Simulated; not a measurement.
**Geometry relaxation of BSiNH$_{8}$**

System: BSiNH$_{8}$.
Method: RKS PBE0-D4/def2-SVP.

The input holds or restrains some coordinates. It belongs to a series of runs on one base structure; here: pulled along the bonds that form and break, towards end B.

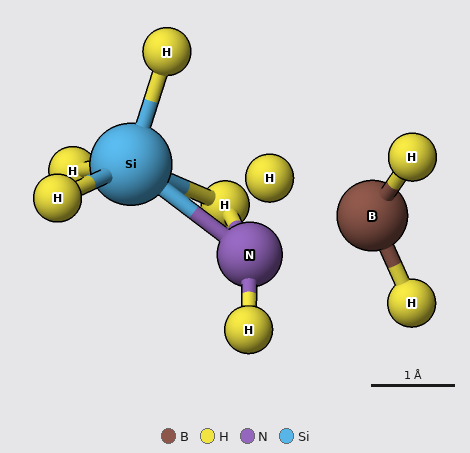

The starting structure (ball-and-stick view, seen at a tilt).

Summary

| quantity | value |
| --- | --- |
| outcome | converged under the restraints of the input |
| total energy | −10163.8756 eV |
| mean-field energy | −10163.7266 eV |
| largest force (length of the vector) at the end, held atoms and coordinates included | 2.216 eV/Å |
| hardware | 2 threads of Arm Neoverse V1, 24 GiB of memory available, shared host |
| wall time | 22 s (CPU time 42 s) |
| peak memory | 0.16 GiB |

Input file
```yaml
crystal:
  periodic: [false, false, false]
  atoms:
    - { symbol: B, position_ang: [0.0, 0.0, 0.0] }
    - { symbol: H, position_ang: [0.0, 0.0, 1.54] }
    - { symbol: H, position_ang: [1.0305, 0.0, -0.595] }
    - { symbol: H, position_ang: [-1.0305, 0.0, -0.595] }
    - { symbol: "N", position_ang: [0.0773, -1.7539, 0.5833] }
    - { symbol: H, position_ang: [-0.441, -2.5119, 0.0539] }
    - { symbol: Si, position_ang: [1.0434, -2.1779, 2.0663] }
    - { symbol: H, position_ang: [1.2276, -3.6248, 2.1308] }
    - { symbol: H, position_ang: [2.3474, -1.5244, 2.0018] }
    - { symbol: H, position_ang: [0.3313, -1.7252, 3.2578] }
    - { symbol: H, position_ang: [0.0395, -0.8969, 1.5631] }
basis:
  gaussian: { orbitals: def2-SVP }
hamiltonian:
  xc: pbe0
  dispersion: d4
relax:
  f_tol: 0.15
  max_steps: 25
  restrain:
    - { distance: [0, 4], at: 1.55, k: 30.0 }
    - { distance: [10, 1], at: 0.66, k: 30.0 }
    - { distance: [0, 1], at: 2.39, k: 30.0 }
    - { distance: [10, 4], at: 2.26, k: 30.0 }
```

Launched with:
```bash
dft run input.yaml --threads 2 --pin off --max-ram 3072MiB --backend cpu --events-out ev --progress --plain --runs-dir out
```

Log
```
The last accepted step is kept in [file] (removed where the run ends without a failure and the disk answers)
Engine: dft, aarch64-unknown-linux-gnu
Functional definition: PBE0
  parameter a = 0.25
  parameter kappa = 0.804
  parameter beta = 0.06672455060314922
  exchange = (1 - a)*pbe_x(kappa = kappa, mu = beta*pi^2/3) + a*exact_x
  correlation = pbe_c(beta = beta)
939 factors; integrals over basis functions are off by at most 6.1e-4 eV
mean field evaluation 1: about -10154.9614 eV, gradient 4.5e1 eV
mean field evaluation 2: about -10143.9252 eV, gradient 7.9e1 eV
mean field evaluation 4: about -10159.3081 eV, gradient 3.1e0 eV
mean field evaluation 8: about -10159.3614 eV, gradient 1.0e-1 eV
mean field evaluation 16: about -10159.3614 eV, gradient 4.3e-5 eV
mean field -10159.36139984 eV, -373.3496451816 hartree, gradient 4.3e-5 eV, S^2 0.000000; 0 other end points of the search recorded, 0 dependent functions left out
the calculation of the forces begins
reference -10159.36142800 eV, -373.3496462163 hartree; 17, 17 occupied and 69, 69 virtual orbitals, 939 factors
relax step   1: F+E_penalty+E_count = -10159.51579352 eV  Δ(F+E_penalty+E_count) = +0.000e0 eV  max|allowed force component| = 4.415e0 eV/Å  E_restraint = 26.79627761 eV  max|allowed force component, restraints' pulls added| = 2.607e1 eV/Å  Δτ_max = 0.0000 Å  (25 SCF iters, accepted)
  distance B 0 - N 4 = 1.8500 Å
  distance H 10 - H 1 = 0.8981 Å
  distance B 0 - H 1 = 1.5400 Å
  distance H 10 - N 4 = 1.3023 Å
these checks for a lower state are left out or cut short: starts, cluster_reference, orbital_swaps, neighbouring_geometries, increment
939 factors; integrals over basis functions are off by at most 8.7e-4 eV
mean field -10160.01407392 eV, -373.3736305117 hartree, gradient 2.6e-5 eV, S^2 0.000000; 0 other end points of the search recorded, 0 dependent functions left out
[... from here on the field's lines of each further geometry are left out, up to the last ...]
relax step   2: F+E_penalty+E_count = -10160.16626364 eV  Δ(F+E_penalty+E_count) = -6.505e-1 eV  max|allowed force component| = 6.095e0 eV/Å  E_restraint = 11.53084777 eV  max|allowed force component, restraints' pulls added| = 1.749e1 eV/Å  Δτ_max = 0.1946 Å  (32 SCF iters, accepted)
relax step   3: F+E_penalty+E_count = -10161.33574521 eV  Δ(F+E_penalty+E_count) = -1.169e0 eV  max|allowed force component| = 5.650e0 eV/Å  E_restraint = 3.10171961 eV  max|allowed force component, restraints' pulls added| = 9.599e0 eV/Å  Δτ_max = 0.1948 Å  (34 SCF iters, accepted)
relax step   4: F+E_penalty+E_count = -10162.42797406 eV  Δ(F+E_penalty+E_count) = -1.092e0 eV  max|allowed force component| = 3.350e0 eV/Å  E_restraint = 0.19891569 eV  max|allowed force component, restraints' pulls added| = 3.342e0 eV/Å  Δτ_max = 0.1948 Å  (26 SCF iters, accepted)
relax step   5: F+E_penalty+E_count = -10163.10794412 eV  Δ(F+E_penalty+E_count) = -6.800e-1 eV  max|allowed force component| = 4.067e0 eV/Å  E_restraint = 0.15897353 eV  max|allowed force component, restraints' pulls added| = 3.710e0 eV/Å  Δτ_max = 0.1941 Å  (29 SCF iters, accepted)
relax step   6: F+E_penalty+E_count = -10163.57615213 eV  Δ(F+E_penalty+E_count) = -4.682e-1 eV  max|allowed force component| = 1.887e0 eV/Å  E_restraint = 0.15936513 eV  max|allowed force component, restraints' pulls added| = 1.577e0 eV/Å  Δτ_max = 0.1991 Å  (27 SCF iters, accepted)
relax step   7: F+E_penalty+E_count = -10163.71853538 eV  Δ(F+E_penalty+E_count) = -1.424e-1 eV  max|allowed force component| = 1.957e0 eV/Å  E_restraint = 0.14862252 eV  max|allowed force component, restraints' pulls added| = 9.848e-1 eV/Å  Δτ_max = 0.2000 Å  (26 SCF iters, accepted)
relax step   8: F+E_penalty+E_count = -10163.80963469 eV  Δ(F+E_penalty+E_count) = -9.110e-2 eV  max|allowed force component| = 2.024e0 eV/Å  E_restraint = 0.14915934 eV  max|allowed force component, restraints' pulls added| = 5.529e-1 eV/Å  Δτ_max = 0.2000 Å  (26 SCF iters, accepted)
relax step   9: F+E_penalty+E_count = -10163.84823718 eV  Δ(F+E_penalty+E_count) = -3.860e-2 eV  max|allowed force component| = 2.101e0 eV/Å  E_restraint = 0.14231187 eV  max|allowed force component, restraints' pulls added| = 1.673e-1 eV/Å  Δτ_max = 0.2000 Å  (26 SCF iters, accepted)
relax step  10: F+E_penalty+E_count = -10163.86648362 eV  Δ(F+E_penalty+E_count) = -1.825e-2 eV  max|allowed force component| = 2.005e0 eV/Å  E_restraint = 0.14136838 eV  max|allowed force component, restraints' pulls added| = 1.600e-1 eV/Å  Δτ_max = 0.1816 Å  (26 SCF iters, accepted)
the calculation of the forces begins
reference -10163.72657203 eV, -373.5100623010 hartree; 17, 17 occupied and 69, 69 virtual orbitals, 939 factors
relax step  11: F+E_penalty+E_count = -10163.87552531 eV  Δ(F+E_penalty+E_count) = -9.042e-3 eV  max|allowed force component| = 1.892e0 eV/Å  E_restraint = 0.13951148 eV  max|allowed force component, restraints' pulls added| = 1.316e-1 eV/Å  Δτ_max = 0.1846 Å  (26 SCF iters, accepted)
  distance B 0 - N 4 = 1.4756 Å
  distance H 10 - H 1 = 0.7194 Å
  distance B 0 - H 1 = 2.3969 Å
  distance H 10 - N 4 = 2.2736 Å
939 factors; integrals over basis functions are off by at most 6.7e-4 eV
mean field evaluation 96: about -10163.7068 eV, gradient 2.3e-1 eV
```

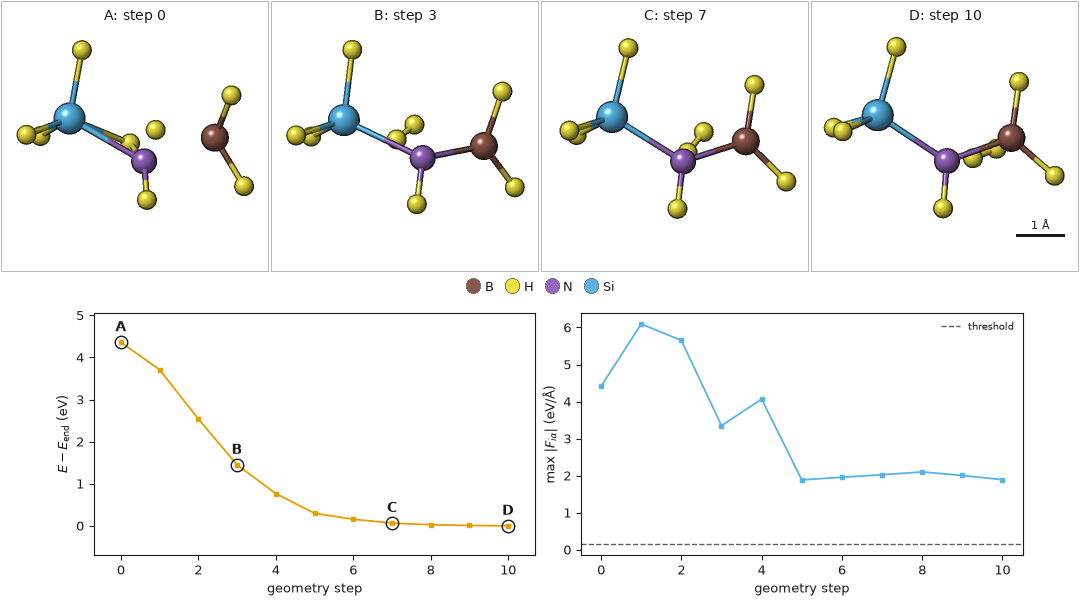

Frames of the restrained relaxation (ball-and-stick view, seen at a tilt) above the curves, on which the letters mark them (the first geometry is step 0 here and step 1 in the log).

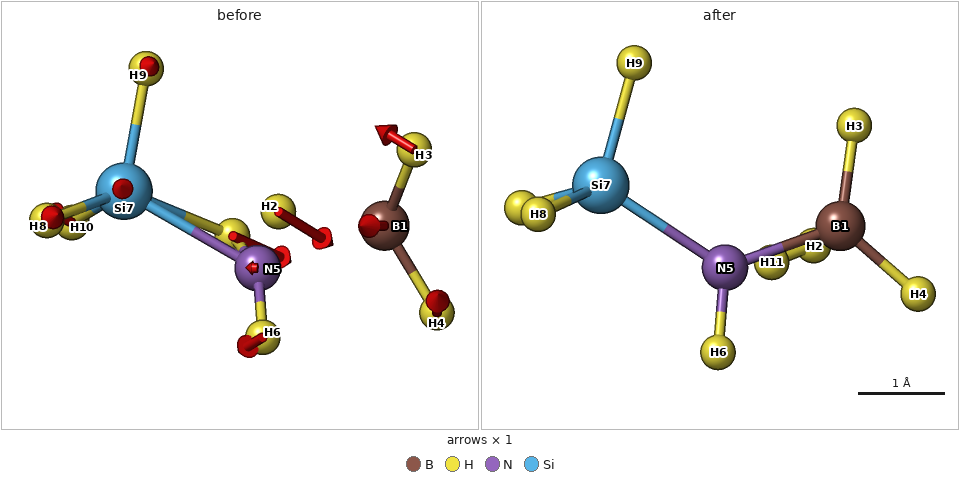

Before (left) and after (right) the restrained relaxation, at one scale (ball-and-stick view, seen at a tilt). The red arrows give the displacements, at true length. After 10 geometry steps the energy has fallen by 4.360 eV. The largest force component goes from 4.4 to 1.9 eV/Å. H11 moves most after the best rigid fit: 1.28 Å. Largest moves by element: H 1.28 Å, B 0.68 Å, Si 0.32 Å, N 0.15 Å. Distances before and after: Si7–H11 1.704 → 3.211 Å, N5–H11 1.302 → 2.274 Å, B1–N5 1.850 → 1.476 Å, H2–H11 0.898 → 0.719 Å. Among the angles that change: H6–N5–Si7 120.0° → 117.2°, H3–B1–H4 120.0° → 122.4°, H8–Si7–H10 109.4° → 107.4°. (Atoms are counted from 1 in the order of the input.)

```
mean field -10163.72654412 eV, -373.5100612752 hartree, gradient 2.1e-5 eV, S^2 0.000000; 1 other end points of the search recorded, 0 dependent functions left out
the calculation of the forces begins
reference -10163.72657203 eV, -373.5100623010 hartree; 17, 17 occupied and 69, 69 virtual orbitals, 939 factors
Total energy: -10163.87555323 eV, -373.5155372587 hartree
Atom 0 at     0.226655    -0.580014    -0.103551 Å, force    -0.299090    -1.860641     1.165382 eV/Å
Atom 1 at    -0.682104     0.872452     1.572650 Å, force    -0.182481     1.892474    -0.037102 eV/Å
Atom 2 at     1.247608     0.057443    -0.007184 Å, force     0.031799    -0.042660    -0.039770 eV/Å
Atom 3 at    -0.662395    -0.271021    -0.864832 Å, force     0.071526    -0.035346     0.002365 eV/Å
Atom 4 at     0.064097    -1.793468     0.720074 Å, force     0.444456     1.403666    -1.447376 eV/Å
Atom 5 at    -0.798730    -2.312153     0.584119 Å, force    -0.028503     0.035608    -0.008098 eV/Å
Atom 6 at     1.220171    -2.446561     1.862897 Å, force    -0.019100     0.034045     0.053267 eV/Å
Atom 7 at     1.398863    -3.913685     1.643853 Å, force     0.005820    -0.007473    -0.019440 eV/Å
Atom 8 at     2.510352    -1.727666     1.681141 Å, force     0.013219    -0.002886    -0.014281 eV/Å
Atom 9 at     0.746505    -2.258152     3.271285 Å, force     0.006763    -0.009489    -0.000474 eV/Å
Atom 10 at    -0.645522     0.157826     1.646548 Å, force    -0.044410    -1.407298     0.345526 eV/Å
Dipole moment:    -0.137137    -0.189066     0.079136 e Å
```

Trajectory as extended XYZ (Å, eV, eV/Å), 11 frames, from step=1 to step=11
```
11
Properties=species:S:1:pos:R:3:forces:R:3 step=1 energy=-10159.51579
B     0.0000    0.0000    0.0000    0.7275  -4.4150   1.9624
H     0.0000    0.0000    1.5400    0.1026   3.8184  -0.7958
H     1.0305    0.0000   -0.5950    0.5784   1.2408   0.2278
H    -1.0305    0.0000   -0.5950   -0.7293   0.8747   0.5380
N     0.0773   -1.7539    0.5833    0.7484  -0.9770  -0.0876
H    -0.4410   -2.5119    0.0539    0.4956   1.0363   1.3133
Si    1.0434   -2.1779    2.0663    0.6779  -1.5420  -1.7241
H     1.2276   -3.6248    2.1308   -0.0252  -0.6377   0.0803
H     2.3474   -1.5244    2.0018    0.5359   0.3169   0.0990
H     0.3313   -1.7252    3.2578   -0.3023   0.2529   0.6566
H     0.0395   -0.8969    1.5631   -2.8097   0.0318  -2.2698
11
Properties=species:S:1:pos:R:3:forces:R:3 step=2 energy=-10160.16626
B     0.0096   -0.1345   -0.1187    0.0853  -6.0949   1.2822
H     0.0024    0.0286    1.7325    0.1409   2.4341   0.2894
H     1.0544    0.0163   -0.6083    1.0659   1.5119   0.1977
H    -1.0517    0.0103   -0.6010   -0.8178   0.9818   0.3012
N     0.1134   -1.7964    0.4597    1.2872   1.2485   1.0609
H    -0.4504   -2.5270    0.0469   -0.1976  -0.1381  -0.0909
Si    1.0368   -2.1826    2.0303   -0.3330  -0.8049  -2.4040
H     1.2266   -3.6326    2.1309   -0.0061  -0.5516  -0.0077
H     2.3517   -1.5220    2.0025    0.3208   0.2348   0.0613
H     0.3306   -1.7244    3.2572   -0.1715   0.0618   0.1390
H     0.0021   -0.7507    1.6751   -1.3741   1.1166  -0.8290
11
Properties=species:S:1:pos:R:3:forces:R:3 step=3 energy=-10161.33575
B     0.0122   -0.2976   -0.2253    0.3073  -5.6498   0.7174
H     0.0006    0.0744    1.8680    0.1483   4.0215   0.7181
H     1.0720    0.0398   -0.6033    0.6247   1.2892   0.3833
H    -1.0644    0.0250   -0.5975   -0.4482   0.5013   0.0080
N     0.1545   -1.8283    0.3505    1.6901   2.6669   1.3906
H    -0.4612   -2.5404    0.0313   -0.9749  -0.5811  -0.2248
Si    1.0261   -2.1872    1.9934   -0.3897  -0.3722  -2.2676
H     1.2263   -3.6394    2.1289   -0.0187  -0.4438  -0.1287
H     2.3531   -1.5206    2.0023    0.0539   0.1554  -0.0464
H     0.3298   -1.7261    3.2536   -0.0912  -0.1946  -0.3433
H    -0.0233   -0.6147    1.8050   -0.9017  -1.3928  -0.2067
11
Properties=species:S:1:pos:R:3:forces:R:3 step=4 energy=-10162.42797
B     0.0297   -0.4703   -0.3136    0.6468  -2.1825   0.6281
H    -0.0022    0.1852    1.9625    0.2344   3.3501   0.2319
H     1.0837    0.0780   -0.5738   -0.2554   0.4674   0.3975
H    -1.0630    0.0189   -0.5952    0.3547  -0.4518  -0.1266
N     0.2233   -1.8441    0.2724   -0.7266  -0.3123   0.7871
H    -0.5115   -2.5679    0.0276    0.8080   1.2774   0.6505
Si    1.0264   -2.1975    1.9431   -0.0905   0.0041  -1.6337
H     1.2261   -3.6533    2.1173   -0.0589  -0.2982  -0.2786
H     2.3515   -1.5158    1.9961   -0.0532   0.0746  -0.1386
H     0.3284   -1.7422    3.2253   -0.0654  -0.3368  -0.6623
H    -0.0669   -0.5061    1.9451   -0.7939  -1.5918   0.1447
11
Properties=species:S:1:pos:R:3:forces:R:3 step=5 energy=-10163.10794
B     0.0672   -0.5530   -0.2838    0.5313  -1.5640   0.6313
H    -0.0156    0.3564    1.9663    0.3143   1.9382   0.1186
H     1.0726    0.1161   -0.4728   -0.2074  -0.0549   0.4073
H    -1.0094   -0.0888   -0.6379    0.1965  -0.4865  -0.1392
N     0.2103   -1.9089    0.3121    3.7449   4.0668   1.1787
H    -0.5136   -2.4873    0.1530   -3.6287  -2.6726  -0.5423
Si    1.0712   -2.2531    1.8901   -0.3645   0.0790  -1.1692
H     1.2365   -3.7178    2.0488    0.1137  -0.1990  -0.1858
H     2.3619   -1.5147    1.9528    0.0246  -0.0337  -0.1867
H     0.3184   -1.8191    3.1208   -0.1075  -0.0965  -0.2820
H    -0.1741   -0.3447    1.9577   -0.6172  -0.9768   0.1693
11
Properties=species:S:1:pos:R:3:forces:R:3 step=6 energy=-10163.57615
B     0.0847   -0.5470   -0.2170    0.1876  -1.7335   0.1479
H    -0.0620    0.4953    1.9624    0.3820   1.8868   0.3873
H     1.0894    0.1522   -0.3054   -0.3765  -0.1556   0.3018
H    -0.9787   -0.1858   -0.7486    0.5982  -0.3221   0.2435
N     0.1954   -1.8976    0.3809    0.1667   1.3348  -0.0407
H    -0.6116   -2.5047    0.2305    0.0168   0.1941   0.0926
Si    1.1158   -2.3058    1.8754   -0.2635  -0.1023  -0.9746
H     1.2901   -3.7970    1.9946    0.0686   0.2442  -0.1751
H     2.4022   -1.5534    1.9044    0.0127  -0.1000  -0.1372
H     0.3485   -1.8815    3.0724   -0.1605   0.0246   0.1846
H    -0.2483   -0.1896    1.8573   -0.6322  -1.2710  -0.0301
11
Properties=species:S:1:pos:R:3:forces:R:3 step=7 energy=-10163.71853
B     0.1412   -0.5610   -0.2189   -0.1647  -1.9575   0.5327
H    -0.1304    0.4938    1.9345    0.5521   1.7166   0.4541
H     1.1381    0.1406   -0.1877   -0.2117  -0.1874   0.0521
H    -0.8721   -0.2279   -0.8382    0.4759  -0.1340   0.2155
N     0.1499   -1.8865    0.4386    0.3586   1.5964  -0.4876
H    -0.7196   -2.4127    0.3715    0.0602   0.0509  -0.1166
Si    1.1457   -2.3195    1.8518   -0.3999   0.0351  -0.4578
H     1.3394   -3.7998    1.9273    0.0505   0.0443  -0.0964
H     2.4351   -1.5849    1.8164    0.0766  -0.0060  -0.1329
H     0.4238   -1.9052    3.0939   -0.0032  -0.0452   0.0720
H    -0.4257   -0.1519    1.8178   -0.7944  -1.1134  -0.0351
11
Properties=species:S:1:pos:R:3:forces:R:3 step=8 energy=-10163.80963
B     0.1621   -0.5724   -0.1996    0.0572  -2.0244   0.9213
H    -0.2701    0.6087    1.8493    0.3471   1.7809   0.3110
H     1.1811    0.0816   -0.1203   -0.1398  -0.0304  -0.0550
H    -0.8008   -0.2362   -0.8564    0.1442  -0.0114  -0.0017
N     0.1136   -1.8649    0.5083    0.2344   1.4596  -0.8906
H    -0.7528   -2.3900    0.4193    0.0011   0.0344  -0.0847
Si    1.1504   -2.3407    1.8536   -0.0317  -0.0415  -0.3124
H     1.3869   -3.8169    1.8531   -0.0094   0.0231  -0.0603
H     2.4387   -1.6027    1.7497   -0.0040   0.0053  -0.0261
H     0.4892   -2.0010    3.1480   -0.0194   0.0299   0.0939
H    -0.4729   -0.0805    1.8022   -0.5797  -1.2256   0.1046
11
Properties=species:S:1:pos:R:3:forces:R:3 step=9 energy=-10163.84824
B     0.1936   -0.5845   -0.1595   -0.1950  -2.1011   0.9807
H    -0.4187    0.7137    1.7662    0.1522   1.8149   0.1721
H     1.2119    0.0561   -0.0545   -0.0036  -0.0087  -0.0380
H    -0.7154   -0.2645   -0.8910    0.0535   0.0367   0.0145
N     0.0697   -1.8473    0.5951    0.3707   1.5712  -1.3238
H    -0.8007   -2.3576    0.4706    0.0472   0.0095  -0.0094
Si    1.1751   -2.3805    1.8476   -0.1148  -0.0190   0.0109
H     1.4161   -3.8562    1.7685   -0.0150   0.0671  -0.0171
H     2.4462   -1.6234    1.7004    0.0384  -0.0177  -0.0367
H     0.5830   -2.0736    3.1891    0.0468  -0.0618   0.0473
H    -0.5352    0.0028    1.7745   -0.3805  -1.2910   0.1995
11
Properties=species:S:1:pos:R:3:forces:R:3 step=10 energy=-10163.86648
B     0.1971   -0.5778   -0.1280   -0.0003  -2.0049   0.9367
H    -0.5629    0.7922    1.6886   -0.1074   1.9278   0.1092
H     1.2211    0.0542   -0.0351    0.0041   0.0320  -0.0101
H    -0.6937   -0.2621   -0.8818   -0.0017  -0.0026   0.0429
N     0.0792   -1.8317    0.6389    0.1424   1.6067  -1.2966
H    -0.7907   -2.3391    0.5059    0.0063  -0.0384   0.0180
Si    1.1882   -2.4052    1.8636    0.1033  -0.0917  -0.0186
H     1.3988   -3.8763    1.7145   -0.0135  -0.0223   0.0140
H     2.4780   -1.6850    1.6877    0.0123   0.0241   0.0072
H     0.6677   -2.1580    3.2473   -0.0162   0.0111  -0.0312
H    -0.5572    0.0738    1.7054   -0.1294  -1.4417   0.2285
11
Properties=species:S:1:pos:R:3:forces:R:3 step=11 energy=-10163.87552
B     0.2267   -0.5800   -0.1036   -0.2991  -1.8606   1.1654
H    -0.6821    0.8725    1.5727   -0.1825   1.8925  -0.0371
H     1.2476    0.0574   -0.0072    0.0318  -0.0427  -0.0398
H    -0.6624   -0.2710   -0.8648    0.0715  -0.0353   0.0024
N     0.0641   -1.7935    0.7201    0.4445   1.4037  -1.4474
H    -0.7987   -2.3122    0.5841   -0.0285   0.0356  -0.0081
Si    1.2202   -2.4466    1.8629   -0.0191   0.0340   0.0533
H     1.3989   -3.9137    1.6439    0.0058  -0.0075  -0.0194
H     2.5104   -1.7277    1.6811    0.0132  -0.0029  -0.0143
H     0.7465   -2.2582    3.2713    0.0068  -0.0095  -0.0005
H    -0.6455    0.1578    1.6465   -0.0444  -1.4073   0.3455
```
